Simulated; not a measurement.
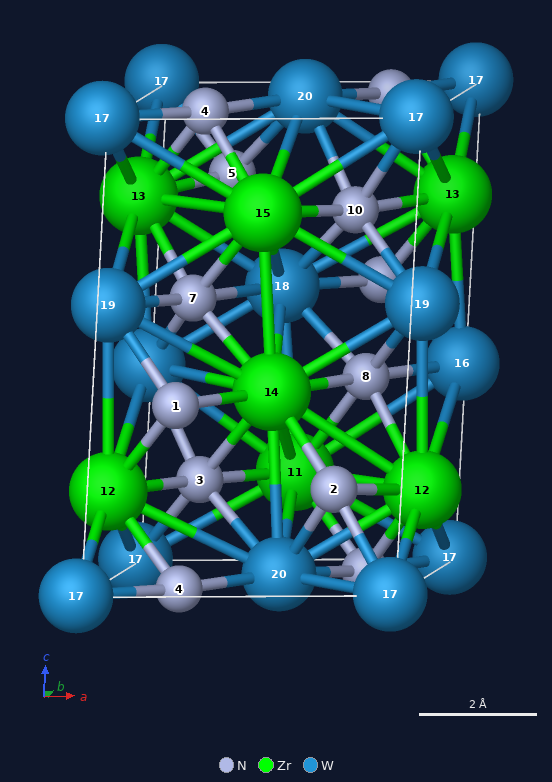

Fig. 1: The input geometry (ball-and-stick view of the cell of the calculation, set on other vectors, seen slightly off an axis; atoms are numbered from 1 in the order of the input). An atom can appear more than once, as a periodic image.

## ZrWN2: geometry relaxation (part 1 of 2)

ZrWN2 (P1, 20 atoms in the cell), computed with DFT PBE, scalar-relativistic, plane waves, PAW, no spin polarisation.

The structure was built on a prototype by a generator; it need not be a known phase. It belongs to a series of runs on one base structure; here: elements placed on the rock salt lattice with unlike neighbours, relaxed further on a centred mesh. Figures and captions count atoms from 1; the log counts them from 0 in places.

### What the program printed
```
Engine: dft, aarch64-unknown-linux-gnu
Pseudopotentials: kind: paw
Pseudopotential: N, paw, valence charge 5, recommended cutoff 420 eV (normal), N.paw
Pseudopotential: Zr, paw, valence charge 12, recommended cutoff 420 eV (normal), Zr.paw
Pseudopotential: W, paw, valence charge 14, recommended cutoff 420 eV (normal), W.paw
Functional definition: PBE
  parameter kappa = 0.804
  parameter beta = 0.06672455060314922
  exchange = pbe_x(kappa = kappa, mu = beta*pi^2/3)
  correlation = pbe_c(beta = beta)
Crystal: 20 atoms, lattice volume = 223.250 Å³
Basis set: ecut = 420 eV, 4339 PW (Γ), exchange–correlation on 80×80×120 points (8 copies of the dense FFT grid, shifted against one another)
Bands: 110, of which v1, the nominal top of the filled ones, is band 90 counted from 1 (89 counted from 0)
Symmetry: 1 space group operations
k-points: 26 of 48 (time reversal used)
Non-local potential: N, projectors of the file, l = 0: 2, l = 1: 2, l = 2: 1
Non-local potential: Zr, projectors of the file, l = 0: 3, l = 1: 2, l = 2: 2, l = 3: 2
Non-local potential: W, projectors of the file, l = 0: 3, l = 1: 2, l = 2: 2, l = 3: 1
PAW form: soft (Blöchl's): semilocal exchange-correlation on the pseudo side does not see the compensation charge
PAW one-centre angular grid: N, 110 points (default); XC on 64 Gauss nodes
PAW one-centre angular grid: Zr, 590 points (default); XC on 64 Gauss nodes
PAW one-centre angular grid: W, 590 points (default); XC on 64 Gauss nodes
Initial density: superposition of atomic densities (neutral atoms: chi_scale 0, normalization atom), corrected by the library's trained network
Initial wavefunctions: pseudopotential atomic-orbital guess
Functional: x = pbe(κ = 0.804, μ = 0.2195149727645171), c = pbe(β = 0.06672455060314922)
SCF iter   1: F=—  HF=-76699.763100 eV  |F-HF|=—  |Δ(HF+E_count)|=         —  Δρ=9.29e-3  dr2=2.66e-1  ethr=1.77e-3  ⟨swp⟩=4.2  Hψ=10778  notcnv=0
preconditioner: auto → Kerker (q_TF=auto, 2.632 Å⁻¹)  [metal: Δε(μ)=0.005 eV  Ē_g=13.690 eV  σ=0.100 eV  W_gap=0.03  n_scr=72 (ndim 8)  ℏωp=28.3 eV  f_vac=0.000  D(μ)=5.34/eV (n_scr^D=34)]
SCF iter   2: F=—  HF=-76699.743833 eV  |F-HF|=—  |Δ(HF+E_count)|=   1.93e-2  Δρ=5.24e-3  dr2=9.80e-2  ethr=1.48e-4  ⟨swp⟩=1.0  Hψ=3302  notcnv=0
SCF iter   3: F=—  HF=-76699.733666 eV  |F-HF|=—  |Δ(HF+E_count)|=   1.02e-2  Δρ=7.53e-4  dr2=2.97e-3  ethr=5.44e-5  ⟨swp⟩=2.2  Hψ=3117  notcnv=0
SCF iter   4: F=—  HF=-76699.733226 eV  |F-HF|=—  |Δ(HF+E_count)|=   4.39e-4  Δρ=2.77e-4  dr2=3.68e-4  ethr=1.65e-6  ⟨swp⟩=2.0  Hψ=3468  notcnv=0
SCF iter   5: F=—  HF=-76699.733168 eV  |F-HF|=—  |Δ(HF+E_count)|=   5.83e-5  Δρ=8.34e-5  dr2=3.08e-5  ethr=2.04e-7  ⟨swp⟩=2.0  Hψ=3607  notcnv=0
SCF iter   6: F=—  HF=-76699.733482 eV  |F-HF|=—  |Δ(HF+E_count)|=   3.14e-4  Δρ=2.26e-5  dr2=1.72e-6  ethr=1.71e-8  ⟨swp⟩=2.0  Hψ=3760  notcnv=0
SCF iter   7: F=—  HF=-76699.733482 eV  |F-HF|=—  |Δ(HF+E_count)|=   1.66e-7  Δρ=6.30e-6  dr2=1.49e-7  ethr=9.58e-10  ⟨swp⟩=2.0  Hψ=3857  notcnv=0
SCF iter   8: F=-76699.733482 eV  HF=-76699.733482 eV  |F-HF|=7.58e-9  |Δ(HF+E_count)|=   1.38e-8  Δρ=1.66e-6  dr2=1.10e-8  ethr=5.56e-11  ⟨swp⟩=10.7  Hψ=11602  notcnv=0
SCF 1 converged in 8 iterations: F = -76699.733482 eV  dr2 = 1.10e-8
  greatest PAW one-centre occupation: 1.000 electrons in one spin orbital (limit 2), on the W atom at site 15 (counted from 0), in its partial waves of l = 0
relax step   1: F+E_penalty+E_count = -76699.73348173 eV  Δ(F+E_penalty+E_count) = +0.000e0 eV  max|allowed force component| = 3.200e-1 eV/Å  Δτ_max = 0.0000 Å  P = -0.054 GPa  Ω = 223.250 Å³  (8 SCF iters, dr2 threshold 1.00e-7 eV, accepted)
Crystal: 20 atoms, lattice volume = 223.066 Å³
Basis set: ecut = 420 eV, 4333 PW (Γ), exchange–correlation on 80×80×120 points (8 copies of the dense FFT grid, shifted against one another)
Initial density: handed on by an earlier stage of this run
Initial wavefunctions: those handed on with the density
iter 1 solved again at ethr=1.94e-5 eV; its pass at ethr=3.10e-3 eV (dr2=3.50e-2 eV) is discarded
SCF iter   1: F=—  HF=-76699.749736 eV  |F-HF|=—  |Δ(HF+E_count)|=         —  Δρ=2.88e-3  dr2=3.35e-2  ethr=1.94e-5  ⟨swp⟩=2.2  Hψ=11628  notcnv=0
preconditioner: auto → Kerker (q_TF=auto, 2.632 Å⁻¹)  [metal: Δε(μ)=0.028 eV  Ē_g=13.688 eV  σ=0.100 eV  W_gap=0.16  n_scr=72 (ndim 8)  ℏωp=28.3 eV  f_vac=0.000  D(μ)=6.03/eV (n_scr^D=34)]
SCF iter   2: F=—  HF=-76699.747511 eV  |F-HF|=—  |Δ(HF+E_count)|=   2.22e-3  Δρ=1.60e-3  dr2=1.30e-2  ethr=1.86e-5  ⟨swp⟩=1.0  Hψ=2860  notcnv=0
SCF iter   3: F=—  HF=-76699.745969 eV  |F-HF|=—  |Δ(HF+E_count)|=   1.54e-3  Δρ=2.46e-4  dr2=5.39e-4  ethr=7.23e-6  ⟨swp⟩=2.0  Hψ=2992  notcnv=0
SCF iter   4: F=—  HF=-76699.746206 eV  |F-HF|=—  |Δ(HF+E_count)|=   2.37e-4  Δρ=1.17e-4  dr2=6.37e-5  ethr=2.99e-7  ⟨swp⟩=2.1  Hψ=3551  notcnv=0
SCF iter   5: F=—  HF=-76699.746197 eV  |F-HF|=—  |Δ(HF+E_count)|=   9.31e-6  Δρ=2.67e-5  dr2=2.66e-6  ethr=3.54e-8  ⟨swp⟩=2.0  Hψ=3827  notcnv=0
SCF iter   6: F=-76699.746196 eV  HF=-76699.746197 eV  |F-HF|=1.82e-7  |Δ(HF+E_count)|=   3.58e-7  Δρ=7.42e-6  dr2=2.52e-7  ethr=1.11e-9  ⟨swp⟩=7.9  Hψ=11331  notcnv=0
SCF 2 converged in 6 iterations: F = -76699.746196 eV  dr2 = 2.52e-7
relax step   2: F+E_penalty+E_count = -76699.74619647 eV  Δ(F+E_penalty+E_count) = -1.271e-2 eV  max|allowed force component| = 1.710e-1 eV/Å  Δτ_max = 0.0189 Å  P = -0.064 GPa  Ω = 223.066 Å³  energy of the carried Pulay correction = +4.994e-4 eV  (6 SCF iters, dr2 threshold 2.00e-6 eV, accepted)
Crystal: 20 atoms, lattice volume = 222.960 Å³
Basis set: ecut = 420 eV, 4327 PW (Γ), exchange–correlation on 80×80×120 points (8 copies of the dense FFT grid, shifted against one another)
iter 1 solved again at ethr=3.05e-6 eV; its pass at ethr=3.10e-3 eV (dr2=5.49e-3 eV) is discarded
SCF iter   1: F=—  HF=-76699.752081 eV  |F-HF|=—  |Δ(HF+E_count)|=         —  Δρ=1.05e-3  dr2=5.36e-3  ethr=3.05e-6  ⟨swp⟩=2.0  Hψ=12326  notcnv=0
preconditioner: auto → Kerker (q_TF=auto, 2.633 Å⁻¹)  [metal: Δε(μ)=0.035 eV  Ē_g=13.688 eV  σ=0.100 eV  W_gap=0.19  n_scr=72 (ndim 8)  ℏωp=28.4 eV  f_vac=0.000  D(μ)=6.03/eV (n_scr^D=34)]
SCF iter   2: F=—  HF=-76699.751716 eV  |F-HF|=—  |Δ(HF+E_count)|=   3.65e-4  Δρ=5.83e-4  dr2=1.99e-3  ethr=2.98e-6  ⟨swp⟩=1.0  Hψ=2860  notcnv=0
SCF iter   3: F=—  HF=-76699.751479 eV  |F-HF|=—  |Δ(HF+E_count)|=   2.37e-4  Δρ=1.06e-4  dr2=8.50e-5  ethr=1.11e-6  ⟨swp⟩=1.2  Hψ=2865  notcnv=0
SCF iter   4: F=—  HF=-76699.751788 eV  |F-HF|=—  |Δ(HF+E_count)|=   3.09e-4  Δρ=4.82e-5  dr2=1.23e-5  ethr=4.72e-8  ⟨swp⟩=2.0  Hψ=3565  notcnv=0
iter 5 did not close the SCF: its close was put off for the readings that it lacked (scf_convergence_deferred on its scf_iter line)
SCF iter   5: F=-76699.751786 eV  HF=-76699.751786 eV  |F-HF|=3.42e-7  |Δ(HF+E_count)|=   2.13e-6  Δρ=1.41e-5  dr2=5.86e-7  ethr=6.82e-9  ⟨swp⟩=2.0  Hψ=3965  notcnv=0
SCF iter   6: F=-76699.751786 eV  HF=-76699.751786 eV  |F-HF|=4.47e-8  |Δ(HF+E_count)|=   9.89e-8  Δρ=3.34e-6  dr2=6.14e-8  ethr=3.26e-10  ⟨swp⟩=3.8  Hψ=10202  notcnv=0
SCF 3 converged in 6 iterations: F = -76699.751786 eV  dr2 = 6.14e-8
relax step   3: F+E_penalty+E_count = -76699.75178598 eV  Δ(F+E_penalty+E_count) = -5.590e-3 eV  max|allowed force component| = 7.389e-2 eV/Å  Δτ_max = 0.0078 Å  P = +0.057 GPa  Ω = 222.960 Å³  energy of the carried Pulay correction = +7.873e-4 eV  (6 SCF iters, dr2 threshold 1.83e-6 eV, accepted)
Crystal: 20 atoms, lattice volume = 223.023 Å³
Basis set: ecut = 420 eV, 4323 PW (Γ), exchange–correlation on 80×80×120 points (8 copies of the dense FFT grid, shifted against one another)
iter 1 solved again at ethr=4.23e-6 eV; its pass at ethr=3.10e-3 eV (dr2=7.62e-3 eV) is discarded
SCF iter   1: F=—  HF=-76699.755172 eV  |F-HF|=—  |Δ(HF+E_count)|=         —  Δρ=1.38e-3  dr2=7.38e-3  ethr=4.23e-6  ⟨swp⟩=2.1  Hψ=11031  notcnv=0
preconditioner: auto → Kerker (q_TF=auto, 2.633 Å⁻¹)  [metal: Δε(μ)=0.033 eV  Ē_g=13.685 eV  σ=0.100 eV  W_gap=0.18  n_scr=72 (ndim 8)  ℏωp=28.4 eV  f_vac=0.000  D(μ)=6.10/eV (n_scr^D=34)]
SCF iter   2: F=—  HF=-76699.754567 eV  |F-HF|=—  |Δ(HF+E_count)|=   6.04e-4  Δρ=7.79e-4  dr2=2.81e-3  ethr=4.10e-6  ⟨swp⟩=1.0  Hψ=2860  notcnv=0
SCF iter   3: F=—  HF=-76699.754171 eV  |F-HF|=—  |Δ(HF+E_count)|=   3.96e-4  Δρ=1.28e-4  dr2=9.20e-5  ethr=1.56e-6  ⟨swp⟩=2.9  Hψ=4318  notcnv=0
SCF iter   4: F=—  HF=-76699.754470 eV  |F-HF|=—  |Δ(HF+E_count)|=   2.99e-4  Δρ=4.77e-5  dr2=8.42e-6  ethr=5.11e-8  ⟨swp⟩=2.0  Hψ=3579  notcnv=0
SCF iter   5: F=—  HF=-76699.754469 eV  |F-HF|=—  |Δ(HF+E_count)|=   1.39e-6  Δρ=1.13e-5  dr2=7.06e-7  ethr=4.68e-9  ⟨swp⟩=2.0  Hψ=3935  notcnv=0
SCF iter   6: F=-76699.754469 eV  HF=-76699.754469 eV  |F-HF|=4.04e-8  |Δ(HF+E_count)|=   9.00e-8  Δρ=2.94e-6  dr2=5.42e-8  ethr=1.90e-10  ⟨swp⟩=6.5  Hψ=10919  notcnv=0
SCF 4 converged in 6 iterations: F = -76699.754469 eV  dr2 = 5.42e-8
relax step   4: F+E_penalty+E_count = -76699.75446890 eV  Δ(F+E_penalty+E_count) = -2.683e-3 eV  max|allowed force component| = 3.967e-2 eV/Å  Δτ_max = 0.0116 Å  P = -0.049 GPa  Ω = 223.023 Å³  energy of the carried Pulay correction = +6.163e-4 eV  (6 SCF iters, dr2 threshold 3.41e-7 eV, accepted)
Initial wavefunctions: pseudopotential atomic-orbital guess (no wavefunctions were taken with the density)
iter 1 solved again at ethr=1.04e-7 eV; its pass at ethr=3.10e-3 eV (dr2=1.88e-4 eV) is discarded
SCF iter   1: F=—  HF=-76699.753631 eV  |F-HF|=—  |Δ(HF+E_count)|=         —  Δρ=2.38e-5  dr2=1.21e-7  ethr=1.04e-7  ⟨swp⟩=3.0  Hψ=18915  notcnv=0
preconditioner: auto → Kerker (q_TF=auto, 2.633 Å⁻¹)  [metal: Δε(μ)=0.033 eV  Ē_g=13.686 eV  σ=0.100 eV  W_gap=0.18  n_scr=72 (ndim 8)  ℏωp=28.4 eV  f_vac=0.000  D(μ)=6.13/eV (n_scr^D=34)]
SCF iter   2: F=—  HF=-76699.753954 eV  |F-HF|=—  |Δ(HF+E_count)|=   3.24e-4  Δρ=1.24e-5  dr2=4.84e-8  ethr=6.72e-11  ⟨swp⟩=3.0  Hψ=5873  notcnv=0
iter 3 did not close the SCF: its close was put off for the readings that it lacked (scf_convergence_deferred on its scf_iter line)
SCF iter   3: F=-76699.753955 eV  HF=-76699.753955 eV  |F-HF|=2.81e-9  |Δ(HF+E_count)|=   6.44e-7  Δρ=9.47e-7  dr2=5.00e-9  ethr=2.69e-11  ⟨swp⟩=2.0  Hψ=4158  notcnv=0
iter 4 did not close the SCF: its close was put off for the readings that it lacked (scf_convergence_deferred on its scf_iter line)
SCF iter   4: F=-76699.753955 eV  HF=-76699.753955 eV  |F-HF|=6.98e-10  |Δ(HF+E_count)|=  2.91e-10  Δρ=4.06e-7  dr2=1.00e-9  ethr=2.78e-12  ⟨swp⟩=2.0  Hψ=3578  notcnv=0
iter 5 did not close the SCF: its close was put off for the readings that it lacked (scf_convergence_deferred on its scf_iter line)
SCF iter   5: F=-76699.753955 eV  HF=-76699.753955 eV  |F-HF|=1.46e-11  |Δ(HF+E_count)|=  2.91e-11  Δρ=1.39e-7  dr2=7.11e-11  ethr=1.00e-12  ⟨swp⟩=2.2  Hψ=3917  notcnv=0
SCF iter   6: F=-76699.753955 eV  HF=-76699.753955 eV  |F-HF|=0.00e0  |Δ(HF+E_count)|=  1.46e-11  Δρ=4.93e-8  dr2=4.90e-12  ethr=1.00e-12  ⟨swp⟩=2.5  Hψ=6630  notcnv=0
SCF 5 converged in 6 iterations: F = -76699.753955 eV  dr2 = 4.90e-12
relax step   5: F+E_penalty+E_count = -76699.75395499 eV  Δ(F+E_penalty+E_count) = +5.139e-4 eV  max|allowed force component| = 3.967e-2 eV/Å  Δτ_max = 0.0000 Å  P = -0.053 GPa  Ω = 223.023 Å³  stress off target by 9.65e-2 GPa  SCF on the basis re-selected at this cell (its energy is not comparable with the rows above)  (6 SCF iters)
```

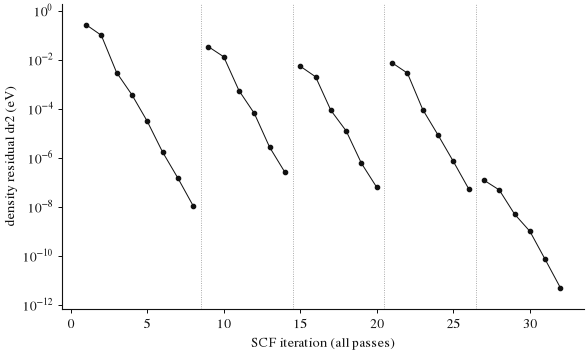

Fig. 2: Convergence of the self-consistent field: density residual dr2 against the SCF iteration. The dotted lines part the SCF passes of the relaxation: geometry steps, rejected trials and re-solves on a re-selected basis. The 5 passes take 6 to 8 iterations each, 32 in all.

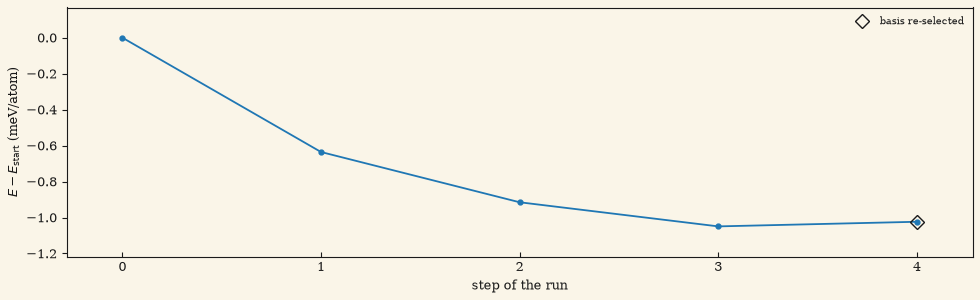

Fig. 3: Progress of the relaxation, step by step (the first geometry is step 0 here and step 1 in the log).

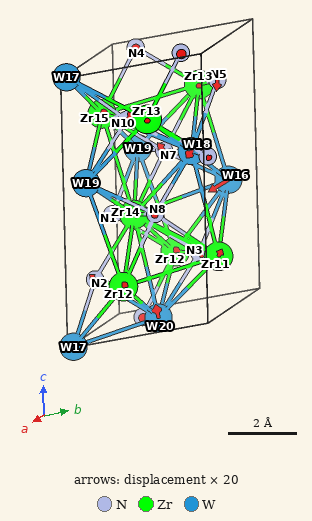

Fig. 4: The starting structure with the displacements as red arrows, magnified 20 times (ball-and-stick view of the cell of the calculation, set on other vectors, seen slightly off an axis). The atom that moves furthest relative to the cell is W16 (0.037 Å). Largest moves by element: W 0.037 Å, N 0.024 Å, Zr 0.016 Å. The drawn cell changes as follows: a 5.479 → 5.468 Å (−0.2 %), b 5.480 → 5.479 Å (0.0 %), c 8.331 → 8.324 Å (−0.1 %), α 73.1° → 73.2°, γ 68.9° → 69.1°; the volume changes by −0.1 %. Distances before and after: Zr14–W16 3.131 → 3.175 Å, Zr15–W20 3.282 → 3.317 Å, Zr12–W16 3.392 → 3.358 Å, Zr13–W20 3.153 → 3.186 Å. The space group stays P1 (No. 1). The energy falls by 1.0 meV per atom in 3 geometry steps. The largest force component goes from 0.32 to 0.04 eV/Å. Pressure: −0.05 GPa at the start and −0.05 GPa at the end. A last SCF at the same geometry on a re-selected plane-wave basis shifts the energy by +0.0 meV per atom. (Atoms are counted from 1 in the order of the input.)

```
basis re-selected at this cell: Δ(F+E_penalty+E_count) = +5.139e-4 eV, ΔP = -0.004 GPa vs the last step (what re-selecting the basis moved, of the pressure what is left beyond the Pulay correction that the steps carried, after the strain that the cell walked since its last selection, with what the two solves' SCF thresholds leave and, on support functions, any second-order correction that the steps lacked; it is no measure of the basis error at this ecutwfc). This SCF's stress stands 9.65e-2 GPa from its target on what of the cell is left free (relax.cell.stress_tol is 3.00e-1 GPa) and its largest allowed force component is 3.97e-2 eV/Å (relax.f_tol is 4.00e-2 eV/Å): within both
SCF converged after 6 iterations
Free energy (F): -76699.753955 eV
Harris-Foulkes:  -76699.753955 eV  (|F-HF|=0.00e0)
Internal energy: -76699.723305 eV  (E = F + TS)
E sigma→0 (E₀):  -76699.738630 eV
Entropy (-TS):   -0.030650 eV (-1.533 meV/atom)
Fermi energy:    19.813191 eV
--- Per-component energies (eV) ---
  E_band       = -401.066970
  E_kinetic    = 5260.868410
  E_local      = -6868.236826  (includes V_loc(G=0)·N_el)
  E_nonlocal   = 845.372278
  E_hartree    = 2254.053321
  E_xc         = -2759.569596
  E_vxc        = -2934.395350  (∫ρ·V_xc dr)
  E_paw        = -58851.215373  (= ΣΔE_a)
  E_vpaw       = -1212.782907  (= ΣTr[D̂ρ^β])
  E_aug_tail   = 0.000717  (compensation charges beyond the density's cutoff)
  E_ewald      = -16580.996236
  E_smearing   = -0.030650  (= −TS)
  E_closure    = -0.000000  (closes the sum)
  Σ components = -76699.753955   (vs F -76699.753955, Δ=0.00e0)
--- Forces (eV/Å), atoms counted from 1 ---
  atom   1  N     -0.01685989    -0.01105020    -0.00401896
  atom   2  N      0.00297104    -0.01291847    -0.01539987
  atom   3  N     -0.00894458    -0.01815597    -0.00919840
  atom   4  N     -0.01090732     0.01263288     0.02159199
  atom   5  N     -0.02279045    -0.00431944    -0.02566467
  atom   6  N      0.01206974    -0.00318907    -0.01111209
  atom   7  N     -0.00834255     0.01156492    -0.01230382
  atom   8  N     -0.00566341    -0.00071410     0.00696939
  atom   9  N     -0.00946661     0.02071560     0.02023134
  atom  10  N     -0.00494052    -0.00519759     0.00125032
  atom  11  Zr     0.00842940     0.00215116    -0.00086667
  atom  12  Zr     0.00959327    -0.01639860     0.00173331
  atom  13  Zr     0.00371371    -0.03655954     0.00078267
  atom  14  Zr     0.00651253     0.01132530     0.00108314
  atom  15  Zr    -0.00776956     0.00880375    -0.03829996
  atom  16  W      0.01614241    -0.00444985     0.02495367
  atom  17  W      0.01268556    -0.00177239     0.03967092
  atom  18  W      0.01250794     0.02772693    -0.00583620
  atom  19  W     -0.01590014     0.00640054    -0.00260215
  atom  20  W      0.02695896     0.01340281     0.00703477
  max |Σ_I F_I| component: 1.34e-6 eV/Å
--- Stress (GPa, compression-positive) ---
       -0.064878      -0.029561       0.003051
       -0.029561      -0.000471      -0.017454
        0.003051      -0.017454      -0.093044
  P = ⅓ Tr σ = -0.0528 GPa (-0.528 kbar)
--- Band table (eV; the first three rows and the last of 26) ---
  k-point 0: bands = ["-55.4307", "-55.3497", "-55.3315", "-55.2520", "-55.2306", "-29.7943", "-29.7462", "-29.6691", "-29.5810", "-29.4739", "-20.0219", "-19.9185", "-19.8061", "-19.7564", "-19.6958", "-19.6757", "-19.6405", "-19.6378", "-19.5876", "-19.5654", "-19.5389", "-19.4310", "-19.3626", "-19.3199", "-19.3039", "-8.4680", "-8.3193", "-8.3118", "-8.1384", "-8.1265", "-8.0131", "-8.0032", "-7.9471", "-7.7606", "-7.7562", "-7.7019", "-7.6481", "-7.5960", "-7.5069", "-7.4126", "2.3366", "3.5755", "3.6783", "3.8155", "4.0079", "4.1274", "4.3546", "4.6206", "4.7624", "5.0165", "10.6919", "11.4151", "11.7625", "12.1693", "12.2881", "12.6147", "13.0001", "13.0239", "13.1444", "13.3411", "13.4000", "13.6008", "13.6492", "13.7564", "13.9356", "13.9534", "14.0277", "14.0782", "14.1362", "14.2051", "14.3175", "14.4928", "14.6122", "14.8842", "14.9231", "15.0695", "15.1826", "16.5646", "16.7511", "16.7780", "17.0931", "17.4651", "17.6664", "18.0477", "18.2767", "18.5963", "18.6503", "19.1395", "19.3939", "19.4393", "19.5799", "20.0729", "20.3146", "20.5882", "20.7880", "20.8641", "20.9125", "21.2948", "21.3279", "21.4367", "21.6054", "21.6744", "21.8650", "21.9942", "22.1497", "22.2840", "22.3643", "22.4309", "22.9134", "23.0510"]
```

The PBE cell relaxation behind this (20 atoms in its input) took 2.1 min (wall time) on 4 threads of Arm Neoverse V1, with a peak memory of 1.1 GiB. Launch command: `dft run input.yaml --threads 4 --pin off --max-ram 9216MiB --backend cpu --events-out ev --progress --plain --runs-dir out`. The host was shared with other jobs. The program was a development build.
